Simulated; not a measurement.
# Geometry relaxation of CH₃BrOSi

- system: CH₃BrOSi, SMILES BrC1O[SiH2]1
- method: RKS PBE-D4/def2-SVP

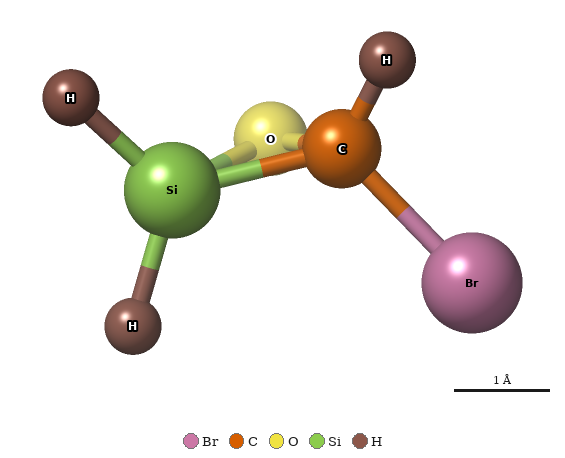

Figure 1. The structure as given in the input (ball-and-stick view, seen on its broad side). Bond lengths as drawn: Br–C 1.97 Å, C–H 1.11 Å, C–O 1.42 Å, C–Si 1.84 Å, H–Si 1.49 Å and O–Si 1.74 Å.

Summary:

```json
{"quantity": "outcome", "value": "converged"}
{"quantity": "total energy", "value": "−81024.6706 eV"}
{"quantity": "mean-field energy", "value": "−81024.5093 eV"}
{"quantity": "largest force (length of the vector) at the end", "value": "0.001 eV/Å"}
{"quantity": "hardware", "value": "1 thread of Arm Neoverse V2, 112 GiB of memory available, shared host"}
{"quantity": "wall time", "value": "10 s"}
{"quantity": "peak memory", "value": "0.14 GiB"}
```

Input file:
```yaml
crystal:
  periodic: [false, false, false]
  atoms:
    - { symbol: Br, position_ang: [-0.967908, -1.754572, 1.416148] }
    - { symbol: C, position_ang: [0.358819, -0.672661, 0.443101] }
    - { symbol: O, position_ang: [0.275193, -0.737849, -0.971808] }
    - { symbol: Si, position_ang: [-0.156095, 0.857814, -0.436905] }
    - { symbol: H, position_ang: [1.352216, -0.899455, 0.873144] }
    - { symbol: H, position_ang: [-1.602943, 1.21045, -0.52103] }
    - { symbol: H, position_ang: [0.802018, 1.928373, -0.84825] }
basis:
  gaussian: { orbitals: def2-SVP }
hamiltonian:
  xc: pbe
  dispersion: d4
output:
  forces: true
relax:
  f_tol: 0.003
  max_steps: 120
```

Launch command:
```bash
dft run input.yaml --threads 1 --pin off --max-ram 2560MiB --backend cpu --events-out ev --progress --plain --runs-dir out
```

Output:
```
The last accepted step is kept in [file] (removed where the run ends without a failure and the disk answers)
Engine: dft, aarch64-unknown-linux-gnu
Functional definition: PBE
  parameter kappa = 0.804
  parameter beta = 0.06672455060314922
  exchange = pbe_x(kappa = kappa, mu = beta*pi^2/3)
  correlation = pbe_c(beta = beta)
1016 factors; their error is unknown
mean field evaluation 1: about -81018.0347 eV, gradient 5.4e1 eV
mean field evaluation 2: about -80958.2784 eV, gradient 1.6e2 eV
mean field evaluation 4: about -81023.6596 eV, gradient 2.1e1 eV
mean field evaluation 8: about -81024.6076 eV, gradient 2.6e-1 eV
mean field evaluation 16: about -81024.5092 eV, gradient 1.2e-4 eV
mean field -81024.50923084 eV, -2977.5957938485 hartree, gradient 2.0e-5 eV, S^2 0.000000; 0 other end points of the search recorded, 0 dependent functions left out
the calculation of the forces begins
reference -81024.50926254 eV, -2977.5957950133 hartree; 33, 33 occupied and 60, 60 virtual orbitals, 1016 factors
relax step   1: F+E_penalty+E_count = -81024.67054385 eV  Δ(F+E_penalty+E_count) = +0.000e0 eV  max|allowed force component| = 6.673e-3 eV/Å  Δτ_max = 0.0000 Å  (27 SCF iters, accepted)
these checks for a lower state are left out or cut short: starts, cluster_reference, orbital_swaps, neighbouring_geometries, increment
1016 factors; their error is unknown
mean field -81024.50923091 eV, -2977.5957938511 hartree, gradient 2.0e-5 eV, S^2 0.000000; 0 other end points of the search recorded, 0 dependent functions left out
the calculation of the forces begins
reference -81024.50926261 eV, -2977.5957950158 hartree; 33, 33 occupied and 60, 60 virtual orbitals, 1016 factors
relax step   2: F+E_penalty+E_count = -81024.67054584 eV  Δ(F+E_penalty+E_count) = -1.990e-6 eV  max|allowed force component| = 3.157e-3 eV/Å  Δτ_max = 0.0004 Å  (19 SCF iters, accepted)
these checks for a lower state are left out or cut short: starts, cluster_reference, orbital_swaps, neighbouring_geometries, increment
1016 factors; their error is unknown
mean field -81024.50923217 eV, -2977.5957938972 hartree, gradient 2.2e-5 eV, S^2 0.000000; 0 other end points of the search recorded, 0 dependent functions left out
the calculation of the forces begins
reference -81024.50926386 eV, -2977.5957950619 hartree; 33, 33 occupied and 60, 60 virtual orbitals, 1016 factors
relax step   3: F+E_penalty+E_count = -81024.67054653 eV  Δ(F+E_penalty+E_count) = -6.967e-7 eV  max|allowed force component| = 1.234e-3 eV/Å  Δτ_max = 0.0004 Å  (19 SCF iters, accepted)
1016 factors; their error is unknown
mean field evaluation 32: about -81023.6600 eV, gradient 2.1e1 eV
```

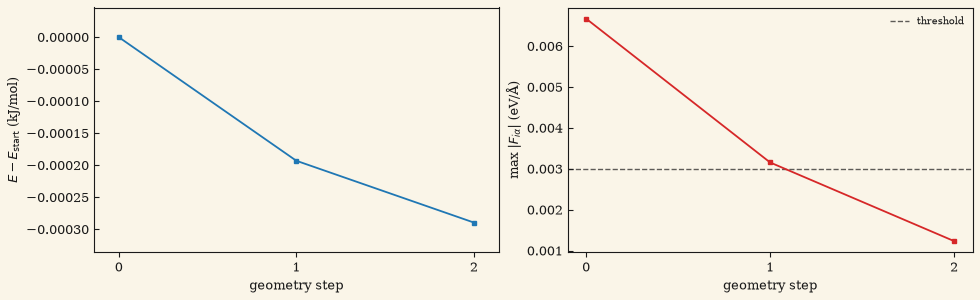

Figure 2. Progress of the relaxation, step by step (the first geometry is step 0 here and step 1 in the log). After 2 geometry steps the energy has fallen by next to nothing (0.0 kJ/mol). Largest force component: 0.0067 eV/Å at the start, 0.0012 eV/Å at the end. No atom moves by more than 0.005 Å after the best rigid fit.

```
mean field -81024.50923217 eV, -2977.5957938972 hartree, gradient 2.2e-5 eV, S^2 0.000000; 1 other end points of the search recorded, 0 dependent functions left out
the calculation of the forces begins
reference -81024.50926386 eV, -2977.5957950619 hartree; 33, 33 occupied and 60, 60 virtual orbitals, 1016 factors
Total energy: -81024.67057823 eV, -2977.6017232556 hartree
Atom 0 at    -0.967971    -1.754946     1.415601 Å, force    -0.000192    -0.000218     0.000096 eV/Å
Atom 1 at     0.358954    -0.672628     0.443259 Å, force     0.000170     0.000509    -0.001234 eV/Å
Atom 2 at     0.275377    -0.737714    -0.971481 Å, force    -0.000270    -0.000149     0.000732 eV/Å
Atom 3 at    -0.156298     0.857859    -0.437006 Å, force     0.000356     0.000022     0.000288 eV/Å
Atom 4 at     1.352242    -0.899319     0.873484 Å, force     0.000128    -0.000112     0.000250 eV/Å
Atom 5 at    -1.603040     1.210863    -0.520584 Å, force    -0.000188    -0.000092    -0.000113 eV/Å
Atom 6 at     0.802036     1.927985    -0.848874 Å, force    -0.000004     0.000041    -0.000020 eV/Å
Dipole moment:     0.125909     0.533015    -0.018959 e Å
```

Trajectory as extended XYZ (Å, eV, eV/Å), 3 frames, from step=1 to step=3:
```
7
Properties=species:S:1:pos:R:3:forces:R:3 step=1 energy=-81024.67054
Br   -0.9679   -1.7546    1.4161   -0.0003  -0.0003  -0.0012
C     0.3588   -0.6727    0.4431    0.0043  -0.0034  -0.0017
O     0.2752   -0.7378   -0.9718   -0.0006   0.0028   0.0067
Si   -0.1561    0.8578   -0.4369   -0.0032   0.0009  -0.0040
H     1.3522   -0.8995    0.8731   -0.0013   0.0002  -0.0002
H    -1.6029    1.2105   -0.5210    0.0007   0.0007   0.0006
H     0.8020    1.9284   -0.8482    0.0004  -0.0008  -0.0002
7
Properties=species:S:1:pos:R:3:forces:R:3 step=2 energy=-81024.67055
Br   -0.9679   -1.7548    1.4158   -0.0002  -0.0001   0.0001
C     0.3589   -0.6726    0.4432    0.0016  -0.0024  -0.0018
O     0.2752   -0.7379   -0.9716    0.0001   0.0026   0.0032
Si   -0.1562    0.8578   -0.4370   -0.0014   0.0001  -0.0016
H     1.3523   -0.8993    0.8733   -0.0005   0.0000   0.0004
H    -1.6030    1.2107   -0.5208    0.0003   0.0003   0.0002
H     0.8021    1.9282   -0.8485    0.0002  -0.0005  -0.0004
7
Properties=species:S:1:pos:R:3:forces:R:3 step=3 energy=-81024.67055
Br   -0.9680   -1.7549    1.4156   -0.0002  -0.0002   0.0001
C     0.3590   -0.6726    0.4433    0.0002   0.0005  -0.0012
O     0.2754   -0.7377   -0.9715   -0.0003  -0.0001   0.0007
Si   -0.1563    0.8579   -0.4370    0.0004   0.0000   0.0003
H     1.3522   -0.8993    0.8735    0.0001  -0.0001   0.0003
H    -1.6030    1.2109   -0.5206   -0.0002  -0.0001  -0.0001
H     0.8020    1.9280   -0.8489    0.0000   0.0000   0.0000
```
